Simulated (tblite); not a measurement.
## Run report: C₃H₆BN, geometry relaxation

- system: C₃H₆BN, SMILES [BH3-][N+]#CC=C
- method: GFN2-xTB geometry optimisation, gas phase (tblite 0.8.0)

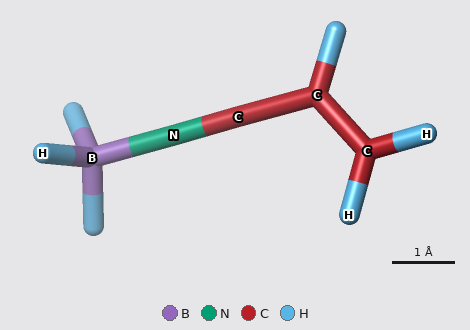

Fig. 1: The input geometry (stick view, seen at a tilt).

## Results in brief

| quantity | value |
| --- | --- |
| outcome | converged |
| total energy | −369.4078 eV |
| hardware | 1 CPU thread, shared host |
| peak memory | 0.18 GiB |

## The input
```
{"job": {"kind": "relax", "xc": "GFN2-xTB", "basis": "xTB"}, "charge": 0, "multiplicity": 1}
B      1.886400     1.472400     0.590900
N      0.717400     0.549200     0.507100
C     -0.168600    -0.183800     0.461400
C     -1.296800    -1.073300     0.376300
C     -1.847500    -1.389200    -0.777000
H      1.476600     2.589100     0.729700
H      2.567600     1.182300     1.513400
H      2.517700     1.407900    -0.410000
H     -1.684900    -1.514100     1.297700
H     -1.471700    -0.969200    -1.704500
H     -2.690800    -2.068700    -0.826100
```

The first line tells a small driver script what to run in tblite; the rest is the geometry in Å.

Launched with:
```bash
OMP_NUM_THREADS=1 python <driver script> task.json out
```

## Log
```
step      E/eV     max force
  0    -369.28586    1.741
  1    -369.25828    3.792
  2    -369.32849    0.875
  3    -369.34053    0.685
  4    -369.35643    0.380
  5    -369.39254    0.321
  6    -369.39791    0.224
  7    -369.40441    0.149
  8    -369.40532    0.124
  9    -369.40674    0.081
 10    -369.40719    0.075
 11    -369.40751    0.039
 12    -369.40762    0.025
 13    -369.40770    0.029
 14    -369.40775    0.023
 15    -369.40777    0.013
 16    -369.40779    0.011
 17    -369.40781    0.014
 18    -369.40783    0.013
 19    -369.40784    0.009
```

## Trajectory as extended XYZ (Å, eV, eV/Å), 20 frames, from step=0 to step=19
```
11
Properties=species:S:1:pos:R:3:forces:R:3 step=0 energy=-369.28586
B     1.8864    1.4724    0.5909   -0.3360  -0.0420  -0.0680
N     0.7174    0.5492    0.5071    1.1180   0.8180   0.1180
C    -0.1686   -0.1838    0.4614   -1.3970  -1.0380   0.0520
C    -1.2968   -1.0733    0.3763    1.1770   0.7010   0.9830
C    -1.8475   -1.3892   -0.7770   -0.3660  -0.1460  -1.0190
H     1.4766    2.5891    0.7297   -0.2580  -0.1650  -0.0060
H     2.5676    1.1823    1.5134   -0.1500  -0.2810   0.2750
H     2.5177    1.4079   -0.4100   -0.1690  -0.2040  -0.2880
H    -1.6849   -1.5141    1.2977    0.3560   0.3390  -0.1040
H    -1.4717   -0.9692   -1.7045   -0.1890  -0.1740   0.1300
H    -2.6908   -2.0687   -0.8261    0.2150   0.1910  -0.0740
11
Properties=species:S:1:pos:R:3:forces:R:3 step=1 energy=-369.25828
B     1.8816    1.4718    0.5899   -0.1000  -0.0890  -0.0420
N     0.7334    0.5609    0.5088   -2.4880  -2.1070  -0.0740
C    -0.1885   -0.1986    0.4622    2.8910   2.4320   0.3280
C    -1.2800   -1.0633    0.3904   -0.3780  -0.3050  -0.8330
C    -1.8527   -1.3913   -0.7916    0.4600   0.2940   0.8700
H     1.4729    2.5868    0.7296   -0.2280  -0.1040  -0.0020
H     2.5654    1.1783    1.5173   -0.1880  -0.2030   0.1950
H     2.5153    1.4050   -0.4141   -0.1830  -0.1480  -0.2250
H    -1.6798   -1.5092    1.2962    0.2790   0.2440   0.0690
H    -1.4744   -0.9717   -1.7026   -0.0640  -0.0290  -0.2070
H    -2.6877   -2.0660   -0.8272    0.0000   0.0150  -0.0790
11
Properties=species:S:1:pos:R:3:forces:R:3 step=2 energy=-369.32849
B     1.8800    1.4712    0.5895   -0.1320  -0.1320  -0.0280
N     0.7211    0.5501    0.5087    0.2780   0.1630   0.0680
C    -0.1745   -0.1865    0.4643   -0.1310  -0.0440   0.1240
C    -1.2791   -1.0632    0.3880   -0.0240  -0.0310  -0.6490
C    -1.8509   -1.3899   -0.7890    0.4200   0.2740   0.7170
H     1.4708    2.5857    0.7296   -0.2450  -0.1260  -0.0050
H     2.5639    1.1762    1.5193   -0.2250  -0.2090   0.1410
H     2.5137    1.4035   -0.4163   -0.2150  -0.1690  -0.1840
H    -1.6771   -1.5068    1.2964    0.3020   0.2630   0.0470
H    -1.4753   -0.9723   -1.7035   -0.0650  -0.0320  -0.1760
H    -2.6871   -2.0654   -0.8279    0.0380   0.0430  -0.0560
11
Properties=species:S:1:pos:R:3:forces:R:3 step=3 energy=-369.34053
B     1.8778    1.4691    0.5890   -0.0610  -0.0830  -0.0080
N     0.7231    0.5507    0.5097    0.1340   0.0540   0.0600
C    -0.1741   -0.1851    0.4665   -0.0370   0.0230   0.0690
C    -1.2792   -1.0636    0.3781    0.4030   0.1980   0.5170
C    -1.8445   -1.3857   -0.7782   -0.1780  -0.0690  -0.5390
H     1.4668    2.5836    0.7295   -0.2320  -0.1330  -0.0060
H     2.5603    1.1729    1.5217   -0.2260  -0.1910   0.1010
H     2.5103    1.4008   -0.4194   -0.2200  -0.1670  -0.1450
H    -1.6722   -1.5025    1.2971    0.3240   0.2900  -0.0620
H    -1.4764   -0.9729   -1.7062   -0.1060  -0.0870   0.0160
H    -2.6864   -2.0646   -0.8288    0.1960   0.1650  -0.0030
11
Properties=species:S:1:pos:R:3:forces:R:3 step=4 energy=-369.35643
B     1.8750    1.4666    0.5884    0.0170  -0.0590   0.0060
N     0.7248    0.5505    0.5111    0.1800   0.1090   0.0570
C    -0.1731   -0.1826    0.4692   -0.0500  -0.0100   0.0350
C    -1.2727   -1.0606    0.3791    0.2310   0.1200   0.2770
C    -1.8428   -1.3838   -0.7788   -0.0790  -0.0220  -0.3380
H     1.4607    2.5803    0.7294   -0.2100  -0.1330  -0.0080
H     2.5548    1.1676    1.5252   -0.2270  -0.1610   0.0530
H     2.5049    1.3965   -0.4239   -0.2240  -0.1530  -0.0940
H    -1.6641   -1.4953    1.2966    0.2720   0.2300   0.0150
H    -1.4788   -0.9747   -1.7078   -0.0640  -0.0460  -0.0260
H    -2.6832   -2.0617   -0.8297    0.1540   0.1260   0.0220
11
Properties=species:S:1:pos:R:3:forces:R:3 step=5 energy=-369.39254
B     1.8658    1.4551    0.5865    0.2910   0.1250   0.0550
N     0.7359    0.5521    0.5188    0.0120   0.0370   0.0190
C    -0.1671   -0.1709    0.4811    0.0930   0.0240  -0.1280
C    -1.2464   -1.0480    0.3777   -0.1970  -0.0420  -0.1660
C    -1.8317   -1.3733   -0.7788    0.0770   0.0300  -0.0270
H     1.4295    2.5623    0.7285   -0.0890  -0.1130  -0.0120
H     2.5247    1.1416    1.5401   -0.1430  -0.0340  -0.0920
H     2.4753    1.3741   -0.4442   -0.1770  -0.0850   0.0850
H    -1.6240   -1.4605    1.2985    0.0400  -0.0210   0.2540
H    -1.4894   -0.9820   -1.7173    0.0960   0.1020  -0.1200
H    -2.6672   -2.0478   -0.8320   -0.0030  -0.0220   0.1310
11
Properties=species:S:1:pos:R:3:forces:R:3 step=6 energy=-369.39791
B     1.8685    1.4551    0.5870    0.1940   0.1040   0.0440
N     0.7379    0.5530    0.5203    0.0250   0.0490   0.0140
C    -0.1651   -0.1689    0.4811    0.0410  -0.0200  -0.1490
C    -1.2445   -1.0463    0.3762   -0.1670  -0.0220  -0.1070
C    -1.8293   -1.3714   -0.7802    0.0600   0.0170  -0.0110
H     1.4232    2.5578    0.7282   -0.0650  -0.0800  -0.0080
H     2.5179    1.1369    1.5412   -0.0760  -0.0250  -0.0580
H     2.4681    1.3693   -0.4463   -0.1240  -0.0700   0.0660
H    -1.6169   -1.4551    1.3023    0.0260  -0.0260   0.1930
H    -1.4897   -0.9818   -1.7204    0.1050   0.1060  -0.1070
H    -2.6646   -2.0458   -0.8305   -0.0180  -0.0340   0.1230
11
Properties=species:S:1:pos:R:3:forces:R:3 step=7 energy=-369.40441
B     1.8759    1.4575    0.5887   -0.0700   0.0070   0.0100
N     0.7413    0.5553    0.5228   -0.0260   0.0010  -0.0010
C    -0.1614   -0.1667    0.4769    0.0050  -0.0330  -0.1450
C    -1.2449   -1.0438    0.3737   -0.0290   0.0410   0.0260
C    -1.8251   -1.3688   -0.7840    0.0100  -0.0040  -0.0040
H     1.4124    2.5495    0.7276   -0.0280   0.0070   0.0050
H     2.5067    1.1293    1.5420    0.0620  -0.0180   0.0390
H     2.4548    1.3604   -0.4480   -0.0040  -0.0400  -0.0060
H    -1.6057   -1.4476    1.3118    0.0190  -0.0020   0.0170
H    -1.4875   -0.9787   -1.7274    0.0780   0.0680  -0.0140
H    -2.6611   -2.0437   -0.8251   -0.0150  -0.0280   0.0720
11
Properties=species:S:1:pos:R:3:forces:R:3 step=8 energy=-369.40532
B     1.8762    1.4582    0.5892   -0.0840  -0.0200   0.0100
N     0.7412    0.5556    0.5231   -0.0260  -0.0030  -0.0040
C    -0.1608   -0.1670    0.4738   -0.0030  -0.0280  -0.1210
C    -1.2459   -1.0429    0.3737   -0.0070   0.0370   0.0220
C    -1.8246   -1.3687   -0.7847   -0.0010  -0.0050  -0.0030
H     1.4108    2.5486    0.7276   -0.0250   0.0220   0.0070
H     2.5064    1.1283    1.5424    0.0620  -0.0120   0.0360
H     2.4531    1.3588   -0.4480    0.0070  -0.0330  -0.0100
H    -1.6043   -1.4471    1.3136    0.0220   0.0100  -0.0130
H    -1.4858   -0.9771   -1.7285    0.0570   0.0450   0.0230
H    -2.6611   -2.0440   -0.8231    0.0000  -0.0130   0.0530
11
Properties=species:S:1:pos:R:3:forces:R:3 step=9 energy=-369.40674
B     1.8747    1.4586    0.5903   -0.0460  -0.0490   0.0140
N     0.7403    0.5560    0.5233   -0.0250  -0.0110  -0.0090
C    -0.1598   -0.1682    0.4656   -0.0090  -0.0060  -0.0540
C    -1.2479   -1.0408    0.3738    0.0190   0.0090  -0.0140
C    -1.8236   -1.3686   -0.7859   -0.0190  -0.0030   0.0050
H     1.4076    2.5479    0.7279   -0.0170   0.0290   0.0100
H     2.5075    1.1265    1.5438    0.0300   0.0060   0.0020
H     2.4507    1.3554   -0.4481    0.0060  -0.0160   0.0050
H    -1.6017   -1.4460    1.3160    0.0240   0.0300  -0.0480
H    -1.4815   -0.9733   -1.7293    0.0110  -0.0030   0.0800
H    -2.6609   -2.0447   -0.8185    0.0250   0.0150   0.0090
11
Properties=species:S:1:pos:R:3:forces:R:3 step=10 energy=-369.40719
B     1.8732    1.4579    0.5910   -0.0100  -0.0330   0.0130
N     0.7395    0.5559    0.5232   -0.0130  -0.0070  -0.0090
C    -0.1597   -0.1688    0.4617   -0.0100   0.0030  -0.0260
C    -1.2483   -1.0399    0.3735    0.0190  -0.0070  -0.0250
C    -1.8236   -1.3685   -0.7860   -0.0210  -0.0020   0.0090
H     1.4062    2.5482    0.7281   -0.0090   0.0120   0.0090
H     2.5086    1.1260    1.5444    0.0080   0.0130  -0.0170
H     2.4500    1.3539   -0.4481   -0.0030  -0.0100   0.0190
H    -1.6004   -1.4452    1.3160    0.0200   0.0300  -0.0400
H    -1.4798   -0.9719   -1.7282    0.0000  -0.0120   0.0740
H    -2.6605   -2.0448   -0.8167    0.0180   0.0130  -0.0060
11
Properties=species:S:1:pos:R:3:forces:R:3 step=11 energy=-369.40751
B     1.8718    1.4568    0.5916    0.0160  -0.0010   0.0080
N     0.7387    0.5558    0.5230    0.0020   0.0000  -0.0070
C    -0.1598   -0.1692    0.4583   -0.0060   0.0110  -0.0060
C    -1.2481   -1.0394    0.3728    0.0140  -0.0160  -0.0220
C    -1.8239   -1.3685   -0.7857   -0.0180  -0.0020   0.0100
H     1.4051    2.5486    0.7285    0.0000  -0.0110   0.0060
H     2.5096    1.1259    1.5446   -0.0070   0.0130  -0.0230
H     2.4495    1.3526   -0.4477   -0.0090  -0.0060   0.0270
H    -1.5990   -1.4439    1.3152    0.0130   0.0220  -0.0160
H    -1.4785   -0.9712   -1.7261   -0.0020  -0.0090   0.0380
H    -2.6599   -2.0447   -0.8156   -0.0030  -0.0010  -0.0150
11
Properties=species:S:1:pos:R:3:forces:R:3 step=12 energy=-369.40762
B     1.8715    1.4563    0.5920    0.0140   0.0120   0.0030
N     0.7384    0.5557    0.5228    0.0080   0.0040  -0.0050
C    -0.1600   -0.1691    0.4571   -0.0010   0.0120  -0.0030
C    -1.2477   -1.0394    0.3722    0.0100  -0.0130  -0.0120
C    -1.8243   -1.3686   -0.7855   -0.0140  -0.0040   0.0070
H     1.4046    2.5485    0.7287    0.0030  -0.0170   0.0050
H     2.5098    1.1260    1.5443   -0.0060   0.0090  -0.0150
H     2.4491    1.3520   -0.4471   -0.0070  -0.0040   0.0210
H    -1.5982   -1.4430    1.3145    0.0080   0.0140   0.0010
H    -1.4781   -0.9711   -1.7246    0.0010  -0.0020   0.0110
H    -2.6597   -2.0447   -0.8155   -0.0160  -0.0110  -0.0150
11
Properties=species:S:1:pos:R:3:forces:R:3 step=13 energy=-369.40770
B     1.8716    1.4562    0.5923    0.0030   0.0140   0.0000
N     0.7385    0.5557    0.5226    0.0100   0.0040  -0.0020
C    -0.1601   -0.1688    0.4563    0.0030   0.0100  -0.0030
C    -1.2472   -1.0397    0.3717    0.0060  -0.0070  -0.0010
C    -1.8249   -1.3687   -0.7852   -0.0090  -0.0060   0.0030
H     1.4044    2.5481    0.7290    0.0030  -0.0120   0.0050
H     2.5098    1.1263    1.5438    0.0010   0.0050  -0.0020
H     2.4487    1.3516   -0.4464    0.0000  -0.0030   0.0100
H    -1.5975   -1.4421    1.3141    0.0050   0.0070   0.0120
H    -1.4779   -0.9711   -1.7234    0.0010   0.0020  -0.0080
H    -2.6599   -2.0448   -0.8157   -0.0220  -0.0140  -0.0120
11
Properties=species:S:1:pos:R:3:forces:R:3 step=14 energy=-369.40775
B     1.8717    1.4565    0.5924   -0.0040   0.0080  -0.0010
N     0.7387    0.5558    0.5224    0.0070   0.0020  -0.0010
C    -0.1601   -0.1684    0.4558    0.0030   0.0060  -0.0050
C    -1.2467   -1.0400    0.3713    0.0020  -0.0010   0.0040
C    -1.8255   -1.3689   -0.7850   -0.0050  -0.0060  -0.0010
H     1.4043    2.5477    0.7292    0.0000  -0.0020   0.0050
H     2.5097    1.1265    1.5434    0.0050   0.0020   0.0070
H     2.4485    1.3512   -0.4457    0.0060  -0.0010  -0.0010
H    -1.5970   -1.4415    1.3141    0.0050   0.0040   0.0150
H    -1.4777   -0.9711   -1.7229   -0.0010   0.0010  -0.0120
H    -2.6604   -2.0452   -0.8161   -0.0180  -0.0110  -0.0090
11
Properties=species:S:1:pos:R:3:forces:R:3 step=15 energy=-369.40777
B     1.8718    1.4567    0.5926   -0.0030   0.0000   0.0000
N     0.7389    0.5559    0.5223    0.0020  -0.0010   0.0000
C    -0.1600   -0.1680    0.4553    0.0010   0.0010  -0.0060
C    -1.2465   -1.0403    0.3712   -0.0020   0.0020   0.0040
C    -1.8259   -1.3691   -0.7849   -0.0020  -0.0060  -0.0030
H     1.4042    2.5474    0.7295   -0.0020   0.0060   0.0050
H     2.5098    1.1267    1.5433    0.0060   0.0000   0.0100
H     2.4484    1.3510   -0.4453    0.0090   0.0000  -0.0060
H    -1.5966   -1.4410    1.3144    0.0060   0.0030   0.0110
H    -1.4777   -0.9711   -1.7228   -0.0060  -0.0020  -0.0090
H    -2.6611   -2.0456   -0.8165   -0.0090  -0.0040  -0.0060
11
Properties=species:S:1:pos:R:3:forces:R:3 step=16 energy=-369.40779
B     1.8718    1.4569    0.5926    0.0000  -0.0040   0.0010
N     0.7391    0.5560    0.5222   -0.0020  -0.0030   0.0000
C    -0.1600   -0.1678    0.4548   -0.0010  -0.0030  -0.0060
C    -1.2464   -1.0404    0.3711   -0.0050   0.0020   0.0010
C    -1.8262   -1.3694   -0.7849    0.0000  -0.0050  -0.0020
H     1.4041    2.5473    0.7297   -0.0030   0.0090   0.0040
H     2.5100    1.1269    1.5434    0.0050   0.0010   0.0090
H     2.4486    1.3509   -0.4452    0.0090   0.0020  -0.0060
H    -1.5962   -1.4406    1.3149    0.0070   0.0040   0.0060
H    -1.4777   -0.9711   -1.7228   -0.0090  -0.0060  -0.0030
H    -2.6617   -2.0460   -0.8169   -0.0010   0.0020  -0.0040
11
Properties=species:S:1:pos:R:3:forces:R:3 step=17 energy=-369.40781
B     1.8718    1.4570    0.5927    0.0050  -0.0050   0.0020
N     0.7392    0.5560    0.5221   -0.0040  -0.0040   0.0000
C    -0.1600   -0.1677    0.4543   -0.0030  -0.0060  -0.0050
C    -1.2464   -1.0405    0.3710   -0.0070   0.0030  -0.0020
C    -1.8265   -1.3697   -0.7849    0.0010  -0.0030  -0.0010
H     1.4040    2.5474    0.7301   -0.0020   0.0080   0.0030
H     2.5103    1.1271    1.5437    0.0010   0.0010   0.0050
H     2.4489    1.3508   -0.4451    0.0060   0.0040  -0.0030
H    -1.5957   -1.4402    1.3154    0.0070   0.0040   0.0010
H    -1.4780   -0.9712   -1.7229   -0.0110  -0.0080   0.0020
H    -2.6623   -2.0463   -0.8174    0.0060   0.0060  -0.0010
11
Properties=species:S:1:pos:R:3:forces:R:3 step=18 energy=-369.40783
B     1.8718    1.4571    0.5929    0.0060  -0.0030   0.0020
N     0.7393    0.5559    0.5220   -0.0040  -0.0040   0.0000
C    -0.1600   -0.1676    0.4537   -0.0020  -0.0050  -0.0040
C    -1.2465   -1.0405    0.3709   -0.0060   0.0030  -0.0040
C    -1.8268   -1.3701   -0.7849    0.0010  -0.0010   0.0010
H     1.4039    2.5476    0.7305    0.0000   0.0020   0.0010
H     2.5106    1.1273    1.5440   -0.0030   0.0020   0.0000
H     2.4493    1.3508   -0.4451    0.0030   0.0050   0.0020
H    -1.5950   -1.4397    1.3159    0.0060   0.0030  -0.0040
H    -1.4784   -0.9715   -1.7230   -0.0100  -0.0080   0.0030
H    -2.6628   -2.0465   -0.8178    0.0080   0.0060   0.0020
11
Properties=species:S:1:pos:R:3:forces:R:3 step=19 energy=-369.40784
B     1.8720    1.4570    0.5930    0.0040  -0.0010   0.0010
N     0.7393    0.5557    0.5219   -0.0010  -0.0020   0.0000
C    -0.1601   -0.1677    0.4531    0.0000  -0.0030  -0.0040
C    -1.2467   -1.0405    0.3708   -0.0030   0.0030  -0.0030
C    -1.8270   -1.3704   -0.7849    0.0000   0.0010   0.0010
H     1.4037    2.5478    0.7308    0.0030  -0.0040   0.0000
H     2.5108    1.1274    1.5443   -0.0040   0.0020  -0.0020
H     2.4497    1.3508   -0.4451    0.0010   0.0060   0.0060
H    -1.5944   -1.4392    1.3162    0.0030   0.0020  -0.0050
H    -1.4789   -0.9719   -1.7230   -0.0070  -0.0060   0.0010
H    -2.6630   -2.0465   -0.8182    0.0050   0.0030   0.0050
```

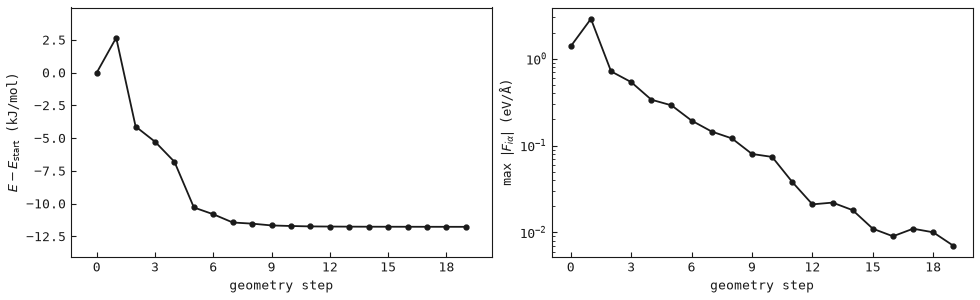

Fig. 2: Progress of the relaxation, step by step (steps are counted from 0).

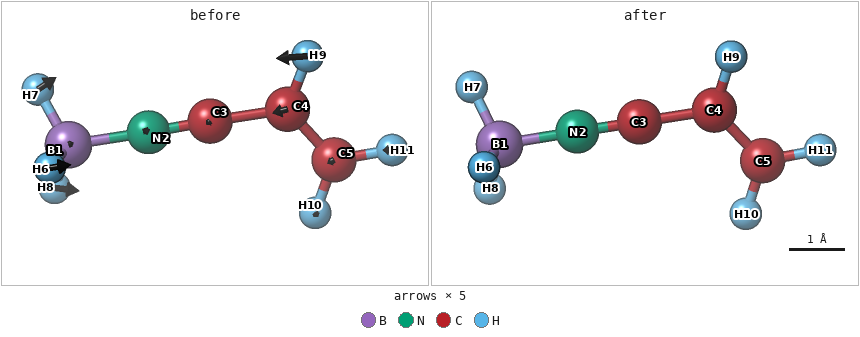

Fig. 3: Before (left) and after (right) the relaxation, at one scale (ball-and-stick view, seen at a tilt). The black arrows give the displacements, magnified 5 times. H9 moves most after the best rigid fit: 0.12 Å. Largest moves by element: H 0.12 Å, C 0.06 Å, N 0.03 Å, B 0.02 Å. Distances before and after: C3–C4 1.439 → 1.396 Å, B1–N2 1.492 → 1.449 Å, C4–C5 1.316 → 1.335 Å, B1–H7 1.183 → 1.192 Å. Among the angles that change: H7–B1–H8 109.8° → 114.2°, N2–B1–H7 110.1° → 106.6°, N2–B1–H8 109.6° → 106.3°. After 19 geometry steps the energy has fallen by 11.8 kJ/mol. The largest force component goes from 1.4 to 0.007 eV/Å. (Atoms are counted from 1 in the order of the input.)

Cost: the GFN2-xTB geometry optimisation behind this (11 atoms in its input) took 0.11 s of wall time on one thread of Arm Neoverse N1. The machine was shared, so the time is rough.
